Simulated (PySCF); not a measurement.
## Run report: Ta, atomic calculation

System: Ta, configuration 1s2 2s2 2p6 3s2 3p6 3d10 4s2 4p6 4d10 4f14 5s2 5p6 5d2 6s2 7s1, multiplicity 4.
Method: unrestricted wB97X, x2c-TZVPPall plus 1 even-tempered diffuse shell per l, spin-free X2C-1e, Gaussian nucleus (PySCF).

**Key numbers**

```tsv
quantity	value
outcome	converged
total energy	−15605.8397 hartree
⟨S²⟩	3.752
⟨L²⟩	12.01
SCF iterations	8
hardware	1 CPU thread, shared host
CPU time	31 s (integrals apart)
```

**Notes**

The driver held the occupations shell by shell, and empty d levels lie below the filled 7s. The script shown fixes the counts by irreducible representation only, so by itself it can fall to another configuration. This is not the ground configuration of the species.

**The input**
```python
from pyscf import gto, scf, dft, mp, cc
import basis_set_exchange as bse
mol = gto.M(atom="Ta 0 0 0", charge=0, spin=3, symmetry="D2h",
            basis=gto.basis.parse(bse.get_basis("x2c-TZVPPall", elements=["Ta"], fmt="nwchem", augment_diffuse=1)),
            nucmod="G")
mf = dft.UKS(mol, xc="WB97X").sfx2c1e()
mf.irrep_nelec = {'Ag': (12, 10), 'B1g': (3, 2), 'B2g': (2, 2), 'B3g': (2, 2), 'Au': (1, 1), 'B1u': (6, 6), 'B2u': (6, 6), 'B3u': (6, 6)}
mf.kernel()
```

The script is an equivalent of what the driver set up; the driver started from orbitals of its own, so the log can be shorter than this script's would be, and it computed the properties (radii, ⟨L²⟩, response) afterwards. It held the occupations shell by shell, which the script's counts by irreducible representation don't always enforce.

**Log (extracts)**
```
damping factor = 0
level_shift factor = 0
DIIS = <class 'pyscf.scf.diis.CDIIS'>
diis_start_cycle = 1
diis_space = 10
diis_damp = 0
SCF conv_tol = 1e-09
SCF conv_tol_grad = None
number electrons alpha = 38  beta = 35
XC functionals = WB97X
    J.-D. Chai and M. Head-Gordon.,  J. Chem. Phys. 128, 084106 (2008)
cycle= 1 E= -15605.8357536428  delta_E= -0.025  |g|= 0.211  |ddm|= 0.496
cycle= 2 E= -15605.836374807  delta_E= -0.000621  |g|= 0.192  |ddm|= 0.29
cycle= 3 E= -15605.8396723263  delta_E= -0.0033  |g|= 0.00712  |ddm|= 0.109
cycle= 4 E= -15605.8397064761  delta_E= -3.41e-05  |g|= 0.00169  |ddm|= 0.0478
cycle= 5 E= -15605.8397099402  delta_E= -3.46e-06  |g|= 0.000382  |ddm|= 0.0185
cycle= 6 E= -15605.8397101447  delta_E= -2.04e-07  |g|= 0.000123  |ddm|= 0.00854
cycle= 7 E= -15605.8397101692  delta_E= -2.45e-08  |g|= 2.1e-05  |ddm|= 0.00307
cycle= 8 E= -15605.83971017  delta_E= -8.13e-10  |g|= 3.18e-06  |ddm|= 0.000582
converged SCF energy = -15605.83971017  <S^2> = 3.7521402  2S+1 = 4.0010699
```

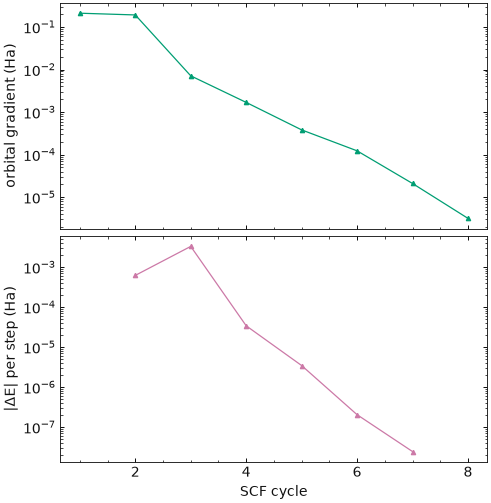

**Figure 1.** Convergence: orbital gradient and change of the energy from step to step (the smallest changes aren't drawn) against the SCF cycle. The residual falls at every step. It goes from 0.21 to 3.2×10⁻⁶ in 8 steps.

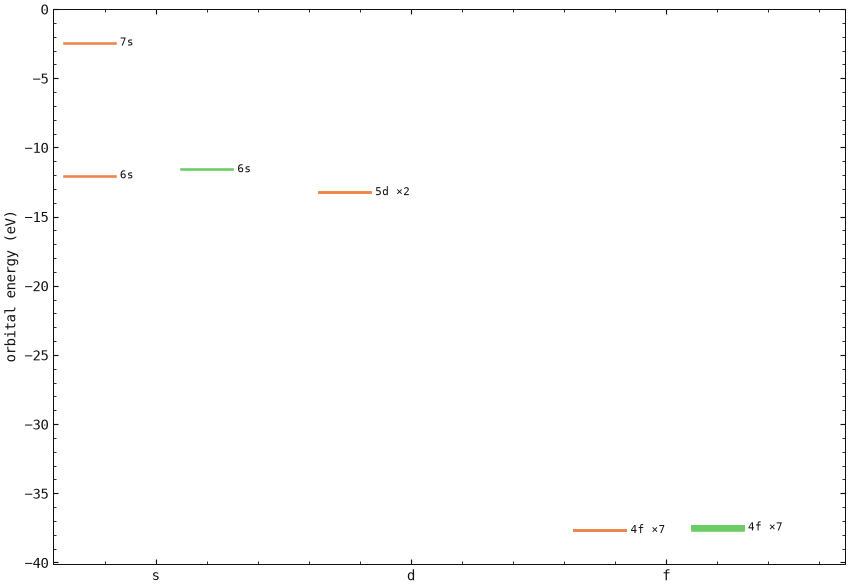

**Figure 2.** Orbital energies of the mean field, from the top down to −37.7 eV, by angular momentum, α spin at the left of each column and β at the right; ×n counts the orbitals under one label. Empty levels that the record names by l alone aren't drawn. The highest filled orbital is 7s α at −2.44 eV, the lowest empty one d α at −4.73 eV.
